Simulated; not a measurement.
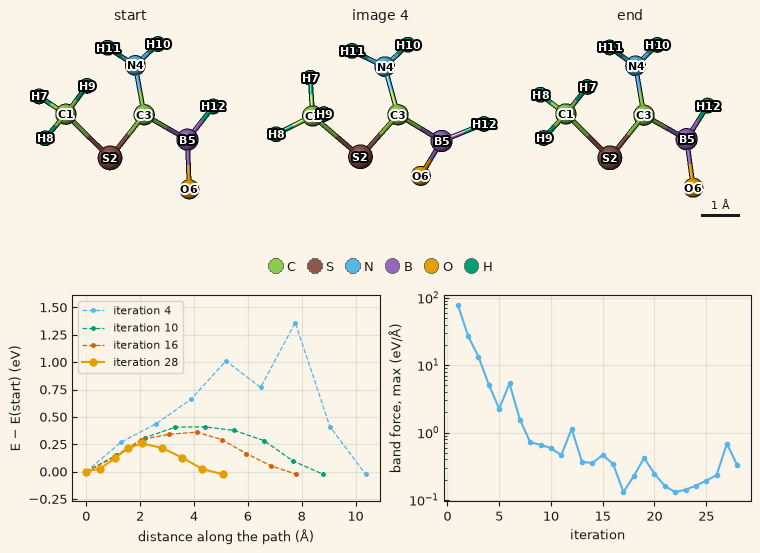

NEB run on C2H6BNOS. Images are numbered from 0 (start) to 8 (end). The plot follows the band through its iterations. A ball-and-stick model, seen from a free direction.

All numbers below come from RKS r2SCAN/6-31G. Run with 7 movable images; climbing image; force threshold 0.03 eV/Å; iteration limit 28; starting path through a guess of the saddle point.

Q: How did the profile develop, and is the result final?

A: The result isn't final. The band hadn't converged when the run stopped after 28 iterations. The largest component of the band force went from 79 to 0.33 eV/Å. The barrier read from it is provisional: over the last two iterations the highest image moved from 0.285 eV to 0.258 eV. The largest force component is 1.02 eV/Å at the start and 0.04 eV/Å at the end; unless such forces sit on atoms held in place, that end is no minimum, and the barrier measured from it can be far off. The first iteration put the highest image at 31.478 eV. Forward barrier 0.258 eV, backward barrier 0.281 eV, with image 4 at the top; the reaction energy is −0.023 eV.

Limits of the set-up: the basis has no polarisation functions, which atoms past neon need.

Cost: 36 min on 1 thread of Arm Neoverse N1 (shared host), peak memory 0.16 GiB.
